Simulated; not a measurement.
# Run report: Ge$_{4}$Si$_{5}$H$_{11}$, single-point calculation

Ge$_{4}$Si$_{5}$H$_{11}$ (slab, 20 atoms in the cell), computed with DFT PBE+D3(BJ), scalar-relativistic, plane waves, PAW, spin-polarised.

It belongs to a series of runs on one base structure; here: SiH3 at a hollow H-H-H site, density for the difference.

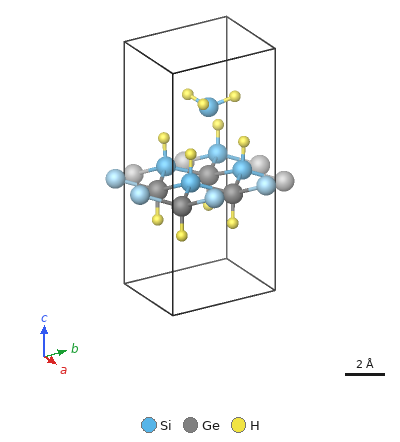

Figure 1. The input geometry (ball-and-stick view of the cell of the calculation, with the vacuum cut short, seen slightly off an axis; neighbours outside the cell are drawn fainter). An atom can appear more than once, as a periodic image. Near neighbours in the periodic cell (some may lie outside the picture): Si has 3 Ge at 2.39 Å and 1 H at 1.50 Å; Ge has 1 H at 1.55 to 1.56 Å and 3 Si at 2.39 Å; H has 1 Si at 1.50 Å; H has 1 Ge at 1.55 to 1.56 Å; Si has 3 H at 1.50 Å.

### Input file
```yaml
crystal:
  lattice:
    - [7.8975555146, 0.0, 0.0]
    - [-3.9487777573, 6.8394837034, 0.0]
    - [0.0, 0.0, 22.4694226892]
  atoms:
    - { symbol: Si, position: [0.1647878609, 0.3292577326, 0.491178105] }
    - { symbol: Si, position: [0.1644698717, 0.8352121391, 0.491178105] }
    - { symbol: Si, position: [0.6666666667, 0.3333333333, 0.4901762138] }
    - { symbol: Si, position: [0.6707422674, 0.8355301283, 0.491178105] }
    - { symbol: Ge, position: [0.333878187, 0.1667948601, 0.4571415594] }
    - { symbol: Ge, position: [0.3333333333, 0.6666666667, 0.4627949724] }
    - { symbol: Ge, position: [0.8332051399, 0.1670833269, 0.4571415594] }
    - { symbol: Ge, position: [0.8329166731, 0.666121813, 0.4571415594] }
    - { symbol: H, position: [0.1567506163, 0.3128578751, 0.5577667452] }
    - { symbol: H, position: [0.1561072588, 0.8432493837, 0.5577667452] }
    - { symbol: H, position: [0.6666666667, 0.3333333333, 0.5569149007] }
    - { symbol: H, position: [0.6871421249, 0.8438927412, 0.5577667452] }
    - { symbol: H, position: [0.3344916843, 0.1669593519, 0.3882736982] }
    - { symbol: H, position: [0.3333333333, 0.6666666667, 0.3935014457] }
    - { symbol: H, position: [0.8330406481, 0.1675323323, 0.3882736982] }
    - { symbol: H, position: [0.8324676677, 0.6655083157, 0.3882736982] }
    - { symbol: Si, position: [0.3333333333, 0.6666666667, 0.6224136463] }
    - { symbol: H, position: [0.4389656867, 0.5644385465, 0.6430913387] }
    - { symbol: H, position: [0.4355614535, 0.8745271402, 0.6430913387] }
    - { symbol: H, position: [0.1254728598, 0.5610343133, 0.6430913387] }
basis:
  ecutwfc: 600.0
  fft_grid_basis: typed
kpoints:
  mp_grid: { grid: [6, 6, 1] }
hamiltonian:
  xc: pbe
  dispersion: d3bj
  pseudopotentials: { kind: paw }
scf:
  occupations: { method: gaussian, width: 0.05 }
output:
  forces: true
  eigenvalues: true
  populations: true
  write_density: true
  volumetric_format: npy
  bader: true
efield:
  axis: 3
  dipole_correction: true
  ramp_width: 0.04
magnetization:
  spin_polarized: true
checkpoint:
  read: start.run
  write: ck
  compress: false
  write_wavefunctions: false
  write_every: 100000
```

Machine: 4 threads of Arm Neoverse V2, 24 GiB of memory available, shared host.

Launched with:
```bash
dft run input.yaml --threads 4 --pin off --max-ram 8847MiB --backend cpu --events-out ev --progress --plain --runs-dir out
```

### Log
```
Warning: checkpoint.read: spin seed differs: saved 547c60ea6d33…, current b20a48cb0b63…; the loaded state replaces the seed-built initial guess (but the starting_ns of a DFT+U solve that opens without the state's occupation matrices), so the run may converge into the producing seed's basin, or, where the symmetry group that follows from this deck's starting moments and starting_ns does not hold the saved magnetisation, lose that magnetisation at its first build. Where atoms have moved since the state was saved, this difference can also decide whether moments are moved with them. A self-consistent run of this deck without the state starts from its starting moments and, under a DFT+U term, its starting_ns
Engine: dft, aarch64-unknown-linux-gnu
Pseudopotentials: kind: paw
Pseudopotential: Si, paw, valence charge 4, recommended cutoff 420 eV (normal), Si.paw
Pseudopotential: Ge, paw, valence charge 14, recommended cutoff 420 eV (normal), Ge.paw
Pseudopotential: H, paw, valence charge 1, recommended cutoff 420 eV (normal), H.paw
Functional definition: PBE
  parameter kappa = 0.804
  parameter beta = 0.06672455060314922
  exchange = pbe_x(kappa = kappa, mu = beta*pi^2/3)
  correlation = pbe_c(beta = beta)
Crystal: 20 atoms, lattice volume = 1213.690 Å³
Basis set: ecut = 600 eV, 40529 PW (Γ), exchange–correlation on 128×128×360 points (8 copies of the dense FFT grid, shifted against one another)
Bands: 64, of which v1, the nominal top of the filled ones, is band 44 counted from 1 (43 counted from 0)
Symmetry: 3 space group operations
Space group: P3 (ITA 143), of the structure as read, at distance tolerance 1.1e-4 Å
k-points: 8 of 36 (time reversal used)
Non-local potential: Si, projectors of the file, l = 0: 2, l = 1: 2, l = 2: 2
Non-local potential: Ge, projectors of the file, l = 0: 2, l = 1: 2, l = 2: 3, l = 3: 1
Non-local potential: H, projectors of the file, l = 0: 2, l = 1: 1
PAW form: soft (Blöchl's): semilocal exchange-correlation on the pseudo side does not see the compensation charge
PAW one-centre angular grid: Si, 110 points (default); XC on 64 Gauss nodes
PAW one-centre angular grid: Ge, 590 points (default); XC on 64 Gauss nodes
PAW one-centre angular grid: H, 110 points (default); XC on 64 Gauss nodes
Initial density: read from a saved state, or passed on in memory by an earlier SCF of this step, an earlier step, the calling program or the single point that the run made first
Stability of the state it starts from, as read at its close in the collinear treatment: not read, because the mixer in use, unlike msr1, does not test its closes by its own steps (another_mixer); its run was given moments
Initial wavefunctions: pseudopotential atomic-orbital guess
Functional: x = pbe(κ = 0.804, μ = 0.2195149727645171), c = pbe(β = 0.06672455060314922)
iter 1 solved again at ethr=8.85e-7 eV; its pass at ethr=3.10e-3 eV (dr2=7.70e-4 eV) is discarded
SCF iter   1: F=—  HF=-20532.420521 eV  |F-HF|=—  |Δ(HF+E_count)|=         —  Δρ=1.24e-6 (↑1.21e-6 ↓1.24e-6)  dr2=5.95e-8  dr2_m=4.23e-10  M=1.000 μB ∫|m|=1.055 μB  β_m=1.20  ethr=8.85e-7  p=-0.039 e·Å  D=-5.84e-3 V/Å  ΔV_dip=0.13 eV  dr2_dipole=7.20e-11  V_vac-E_F(+/−)=4.48/4.35 eV  ⟨swp⟩=4.9  Hψ=8079  notcnv=0
efield: sawtooth ramp at fractional position 0.9800 (handed on by an earlier solve), width 0.0400; the density the first Hamiltonian is built on has a dipole p = -0.039 e·Å; the dipole correction subtracts the counter field D = -5.84e-3 V/Å, which shifts the + side's vacuum level by +0.13 eV against the − side's; the planar-averaged density in the ramp window peaks in size at 5.3e-7 e/Å³
eigensolver tolerance schedule: the retry pair's looser diagonalisation over-reported the residual by 12931.51 of it (diagonalisation noise at an unbounded share of the residual, at the tolerance the schedule requests for it); recorded, not acted on — ethr = c·dr2/N_el stays at c = 1.0e-1
preconditioner: auto → Resta (q_TF=auto, 1.758 Å⁻¹)  ε∞=1.6  [insulator: Δε(μ)=1.219 eV  Ē_g=9.150 eV  σ=0.050 eV  W_gap=1.00  n_scr=108 (ndim 8)  ℏωp=7.3 eV  f_vac=0.700  D(μ)=0.00/eV (n_scr^D=0)  ε∞_Penn≈1.6  vacuum switching on, ρ_ref=6.1e-3 e/Å³]
spin=Collinear: Resta preconditioning applied to the charge; magnetization (m = ρ↑ − ρ↓) channel mixes plain (no charge-response kernel on spin).
SCF iter   2: F=—  HF=-20532.420615 eV  |F-HF|=—  |Δ(HF+E_count)|=   9.34e-5  Δρ=6.92e-7 (↑6.81e-7 ↓6.92e-7)  dr2=1.88e-8  dr2_m=6.42e-11  M=1.000 μB ∫|m|=1.055 μB  β_m=0.32  ethr=6.84e-11  p=-0.039 e·Å  D=-5.84e-3 V/Å  ΔV_dip=0.13 eV  dr2_dipole=1.01e-11  V_vac-E_F(+/−)=4.48/4.35 eV  ⟨swp⟩=13.9  Hψ=6359  notcnv=0
density mixer auto → msr1: gapped (density of states about μ 0.08 of a free-electron gas's, 108 screened modes)
iter 3 met the thresholds in force, and the SCF goes on: an eigenvalue changes by 2.38 meV, over its tolerance of 0.50 meV (output.eigenvalues, Limitations)
SCF iter   3: F=-20532.420615 eV  HF=-20532.420615 eV  |F-HF|=1.38e-8  |Δ(HF+E_count)|=   8.47e-9  Δρ=4.61e-7 (↑4.40e-7 ↓4.61e-7)  dr2=8.50e-9  dr2_m=4.07e-11  M=1.000 μB ∫|m|=1.055 μB  β_m=0.54  ethr=2.16e-11  p=-0.039 e·Å  D=-5.84e-3 V/Å  ΔV_dip=0.13 eV  dr2_dipole=1.42e-12  V_vac-E_F(+/−)=4.48/4.35 eV  ⟨swp⟩=1.6  Hψ=2860  notcnv=0
SCF iter   4: F=-20532.420615 eV  HF=-20532.420615 eV  |F-HF|=6.69e-10  |Δ(HF+E_count)|=   1.46e-8  Δρ=1.03e-7 (↑9.70e-8 ↓1.03e-7)  dr2=4.00e-10  dr2_m=1.08e-11  M=1.000 μB ∫|m|=1.055 μB  ethr=9.77e-12  p=-0.039 e·Å  D=-5.84e-3 V/Å  ΔV_dip=0.13 eV  dr2_dipole=1.98e-12  V_vac-E_F(+/−)=4.48/4.35 eV  ⟨swp⟩=4.2  Hψ=3177  notcnv=0
SCF 1 converged in 4 iterations: F = -20532.420615 eV  dr2 = 4.00e-10
  greatest PAW one-centre occupation: 0.998 electrons in one spin orbital (limit 2), on the Ge atom at site 5 (counted from 0), in its partial waves of l = 2
SCF converged after 4 iterations
an eigenvalue changed by more than its tolerance at an iteration that met the thresholds in force, so the SCF went on 1 time: the last check found none over its tolerance
Magnetization: 1.0000 μB (44.0000 up, 43.0000 down)
Absolute magnetization: 1.0566 μB (∫|ρ↑−ρ↓|, with the PAW one-centre terms)
Spin contamination: 0.0032 ħ² per cell (⟨S²⟩ above its minimum at these occupations)
Per-site moments (μB) at R_I (Å): [(0.00137550776169726, 0.6189180397624038), (0.0013755077616972651, 0.6189180397624038), (-0.00010215427129779067, 0.6185766533422893), (0.0013755077616972606, 0.6189180397624038), (0.0007859806012132957, 0.6383137116681801), (0.0021228110663625193, 0.6422565356821617), (0.0007859806012132881, 0.6383137116681801), (0.0007859806012132617, 0.6383137116681801), (0.0037691315944104876, 0.6189180397624038), (0.003769131594410494, 0.6189180397624038), (0.00010608925116523498, 0.6185766533422893), (0.0037691315944104967, 0.6189180397624038), (0.0010594048291886014, 0.6383137116681801), (0.013504804645165389, 0.6422565356821617), (0.0010594048291886304, 0.6383137116681801), (0.0010594048291885766, 0.6383137116681801), (0.06266439187217854, 0.616982103161247), (0.009656790641965984, 0.6169821031612476), (0.009656790641965953, 0.616982103161247), (0.009656790641965956, 0.6169821031612475)]
Free energy (F): -20532.420615 eV
Harris-Foulkes:  -20532.420615 eV  (|F-HF|=6.69e-10)
Internal energy: -20532.420615 eV  (E = F + TS)
E sigma→0 (E₀):  -20532.420615 eV
Fermi energy:    -2.375942 eV
Dipole field:    D = -0.005841 V/Å  (p = -0.039177 e·Å, saw-weighted, corrected)
Work function:   Φ+ = 4.4801 eV   Φ− = 4.3489 eV
Levels:          The Fermi level and band energies are counted from a zero that moves with the ramp; work functions are not
--- Per-component energies (eV) ---
  E_band       = -1431.255755
  E_kinetic    = 790.600711
  E_local      = -43567.491960  (includes V_loc(G=0)·N_el)
  E_nonlocal   = 1826.354180
  E_hartree    = 20706.613728
  E_xc         = -671.980791
  E_vxc        = -612.595642  (∫ρ·V_xc dr)
  E_paw        = -10654.399375  (= ΣΔE_a)
  E_vpaw       = -1281.120854  (= ΣTr[D̂ρ^β])
  E_aug_tail   = -0.000354  (compensation charges beyond the density's cutoff)
  E_efield     = 0.000114  (sawtooth field / dipole correction)
  E_vefield    = -0.230576  (∫n·V_field dr)
  E_ewald      = 11039.596251
  E_disp       = -1.713118  (pairwise vdW)
  E_smearing   = -0.000000  (= −TS)
  E_closure    = -0.000000  (closes the sum)
  Σ components = -20532.420615   (vs F -20532.420615, Δ=0.00e0)
--- Forces (eV/Å), atoms counted from 1 ---
  atom   1  Si    -0.00112199    -0.00185255    -0.00574901
  atom   2  Si    -0.00104336     0.00189795    -0.00574901
  atom   3  Si    -0.00000000    -0.00000000    -0.00016314
  atom   4  Si     0.00216535    -0.00004540    -0.00574901
  atom   5  Ge    -0.00015400    -0.00066217    -0.00075303
  atom   6  Ge     0.00000000     0.00000000     0.01222920
  atom   7  Ge     0.00065046     0.00019772    -0.00075303
  atom   8  Ge    -0.00049646     0.00046445    -0.00075303
  atom   9  H     -0.00071864    -0.00393877     0.00335903
  atom  10  H     -0.00305176     0.00259174     0.00335903
  atom  11  H      0.00000000     0.00000000     0.00275634
  atom  12  H      0.00377040     0.00134703     0.00335903
  atom  13  H     -0.00038057     0.00049743     0.00012941
  atom  14  H     -0.00000000    -0.00000000    -0.00790700
  atom  15  H     -0.00024050    -0.00057830     0.00012941
  atom  16  H      0.00062108     0.00008087     0.00012941
  atom  17  Si     0.00000000    -0.00000000    -0.00533115
  atom  18  H     -0.00282382    -0.00038035     0.00248077
  atom  19  H      0.00174130    -0.00225532     0.00248077
  atom  20  H      0.00108252     0.00263567     0.00248077
  max |Σ_I F_I| component: 1.43e-5 eV/Å
--- Band table (eV; the first three rows and the last of 16) ---
  k-point 0 ↑: bands = ["-26.7176", "-26.7155", "-26.7155", "-26.7133", "-26.7084", "-26.7084", "-26.7059", "-26.7056", "-26.7056", "-26.7009", "-26.6981", "-26.6981", "-26.6683", "-26.6683", "-26.6680", "-26.6661", "-26.6650", "-26.6650", "-26.6615", "-26.6615", "-13.9336", "-12.0661", "-12.0338", "-12.0338", "-11.2829", "-10.3264", "-10.3264", "-10.3148", "-9.0613", "-6.9388", "-6.9388", "-6.7642", "-6.5801", "-6.5801", "-5.8748", "-5.8009", "-5.8009", "-5.6180", "-4.6018", "-4.6018", "-4.5464", "-3.1657", "-3.0932", "-3.0932", "-1.1255", "-1.0331", "-0.9261", "-0.9261", "0.5227", "0.5227", "0.7327", "0.9610", "0.9610", "1.1478", "1.2807", "1.4519", "1.4519", "1.6316", "2.1025", "2.3124", "2.4135", "2.4135", "2.8956", "3.2170"]
  k-point 1 ↑: bands = ["-26.7174", "-26.7154", "-26.7151", "-26.7129", "-26.7085", "-26.7082", "-26.7062", "-26.7057", "-26.7053", "-26.7013", "-26.6986", "-26.6984", "-26.6682", "-26.6681", "-26.6678", "-26.6663", "-26.6652", "-26.6651", "-26.6616", "-26.6615", "-13.8597", "-12.3192", "-12.0820", "-12.0609", "-11.2840", "-10.2598", "-10.2478", "-10.0182", "-9.0550", "-6.9207", "-6.9128", "-6.7369", "-6.5758", "-6.5537", "-5.8646", "-5.8106", "-5.7636", "-5.6140", "-4.9286", "-4.8779", "-4.5124", "-3.8776", "-3.2498", "-3.0488", "-0.9355", "-0.5695", "-0.4550", "-0.4166", "0.6348", "0.6394", "0.8014", "0.8698", "1.1783", "1.2368", "1.4130", "1.4683", "1.4945", "1.6656", "2.1331", "2.3221", "2.3399", "2.4815", "2.7221", "3.0274"]
  k-point 2 ↑: bands = ["-26.7167", "-26.7153", "-26.7142", "-26.7119", "-26.7087", "-26.7078", "-26.7067", "-26.7060", "-26.7046", "-26.7021", "-26.6999", "-26.6991", "-26.6681", "-26.6678", "-26.6673", "-26.6665", "-26.6657", "-26.6651", "-26.6617", "-26.6616", "-13.6407", "-12.8201", "-12.1334", "-12.1109", "-11.2836", "-10.1269", "-10.1048", "-9.5057", "-9.0571", "-6.8685", "-6.8081", "-6.6055", "-6.4962", "-6.4591", "-5.9104", "-5.8963", "-5.6795", "-5.6242", "-5.4583", "-5.3847", "-4.9854", "-4.3107", "-3.6070", "-3.0234", "-0.8077", "-0.3132", "0.5434", "0.6628", "0.9442", "1.0380", "1.0981", "1.1668", "1.3204", "1.5103", "1.5293", "1.6945", "1.8862", "1.8964", "1.9851", "2.0797", "2.4392", "2.5085", "2.6333", "2.8225"]
  k-point 7 ↓: bands = ["-26.7145", "-26.7145", "-26.7129", "-26.7085", "-26.7063", "-26.7060", "-26.7051", "-26.7047", "-26.7018", "-26.7008", "-26.6966", "-26.6960", "-26.6669", "-26.6662", "-26.6661", "-26.6655", "-26.6655", "-26.6642", "-26.6607", "-26.6606", "-13.0703", "-13.0617", "-13.0528", "-11.4354", "-10.8567", "-10.6795", "-9.3324", "-9.2578", "-9.1528", "-6.6750", "-6.6207", "-6.3792", "-6.1201", "-6.1057", "-6.0613", "-6.0355", "-6.0306", "-5.7166", "-5.6648", "-5.6570", "-4.6783", "-4.6642", "-4.6389", "-1.4697", "0.7622", "0.7668", "0.8452", "0.8776", "0.8976", "0.9949", "1.0930", "1.3676", "1.4350", "1.6045", "1.6499", "1.8112", "2.0726", "2.2140", "2.3298", "2.4589", "2.4686", "2.5921", "2.6592", "2.8810"]
--- Löwdin populations: 20 sites ---
  site symbol       q [e]    m [muB]
     0     Si      3.8120     0.0048
     1     Si      3.8120     0.0048
     2     Si      3.8196    -0.0013
     3     Si      3.8120     0.0048
     4     Ge     13.9670     0.0106
     5     Ge     13.9926     0.0067
     6     Ge     13.9670     0.0106
     7     Ge     13.9670     0.0106
     8      H      1.0572     0.0020
     9      H      1.0572     0.0020
    10      H      1.0466     0.0004
    11      H      1.0572     0.0020
    12      H      1.0227     0.0016
    13      H      1.0322     0.0293
    14      H      1.0227     0.0016
    15      H      1.0227     0.0016
    16     Si      3.6802     0.8816
    17      H      1.0555     0.0028
    18      H      1.0555     0.0028
    19      H      1.0555     0.0028
  spilling = 0.007881 (of n_electrons = 87.000000)
--- Bader charges: 20 sites ---
  site symbol  charge [e]  shift [e]    m [muB]
     0     Si      0.8777     0.0028     0.0097
     1     Si      0.8777     0.0028     0.0097
     2     Si      0.8858     0.0035    -0.0003
     3     Si      0.8777     0.0028     0.0097
     4     Ge      0.0545     0.0047     0.0096
     5     Ge      0.0544     0.0039     0.0279
     6     Ge      0.0545     0.0047     0.0096
     7     Ge      0.0545     0.0047     0.0096
     8      H     -0.6421     0.0037     0.0151
     9      H     -0.6421     0.0037     0.0151
    10      H     -0.6360     0.0042     0.0003
    11      H     -0.6421     0.0037     0.0151
    12      H     -0.2953     0.0054     0.0025
    13      H     -0.3047     0.0050     0.0248
    14      H     -0.2953     0.0054     0.0025
    15      H     -0.2953     0.0054     0.0025
    16     Si      1.9702     0.0126     0.6268
    17      H     -0.6513     0.0042     0.0700
    18      H     -0.6513     0.0042     0.0700
    19      H     -0.6513     0.0042     0.0700
  estimated error of the sums over rays = 4.0e-4 e
```

### File populations.tsv
```
# site	symbol	l	j	q_up	q_dn
# orbitals = lowdin
# n_electrons = 87.000000
# spilling = 0.007881
0	Si	0_3S	-	0.586744	0.583377
0	Si	1_3P	-	1.321652	1.320185
1	Si	0_3S	-	0.586744	0.583377
1	Si	1_3P	-	1.321652	1.320185
2	Si	0_3S	-	0.583795	0.583692
2	Si	1_3P	-	1.325341	1.326740
3	Si	0_3S	-	0.586744	0.583377
3	Si	1_3P	-	1.321652	1.320185
4	Ge	0_4S	-	0.624470	0.623368
4	Ge	1_4P	-	1.367004	1.357516
4	Ge	2_3D	-	4.997303	4.997305
5	Ge	0_4S	-	0.631614	0.621813
5	Ge	1_4P	-	1.370558	1.373829
5	Ge	2_3D	-	4.997451	4.997304
6	Ge	0_4S	-	0.624470	0.623368
6	Ge	1_4P	-	1.367004	1.357516
6	Ge	2_3D	-	4.997303	4.997305
7	Ge	0_4S	-	0.624470	0.623368
7	Ge	1_4P	-	1.367004	1.357516
7	Ge	2_3D	-	4.997303	4.997305
8	H	0_1S	-	0.529609	0.527640
9	H	0_1S	-	0.529609	0.527640
10	H	0_1S	-	0.523468	0.523110
11	H	0_1S	-	0.529609	0.527640
12	H	0_1S	-	0.512172	0.510568
13	H	0_1S	-	0.530752	0.501470
14	H	0_1S	-	0.512172	0.510568
15	H	0_1S	-	0.512172	0.510568
16	Si	0_3S	-	0.665709	0.532310
16	Si	1_3P	-	1.615211	0.866975
17	H	0_1S	-	0.529165	0.526333
18	H	0_1S	-	0.529165	0.526333
19	H	0_1S	-	0.529165	0.526333
```

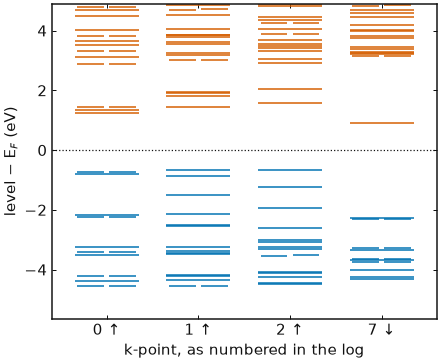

Figure 2. Kohn–Sham levels near the Fermi level (dotted) at the few k-points that the log prints; levels within 0.02 eV of each other stand side by side. Among these points the highest filled and lowest empty levels are 1.55 eV apart; the gap on the full mesh, 1.22 eV, has an edge at a point that isn't printed.

### Key numbers

```csv
quantity,value
outcome,converged
electrons treated,87
free energy,−20532.4206 eV
"work function, top face",4.48 eV
"work function, bottom face",4.35 eV
Fermi energy,−2.376 eV
gap on the k-point mesh,1.22 eV
net moment of the cell,1.00 μB
integrated absolute moment,1.06 μB
work function (upper face),4.48 eV
largest force (length of the vector),0.012 eV/Å
wall time,2.4 min (CPU time 9.3 min)
peak memory,3.9 GiB
```

### Notes

Warnings of the run: the state was not tested for a lower one.
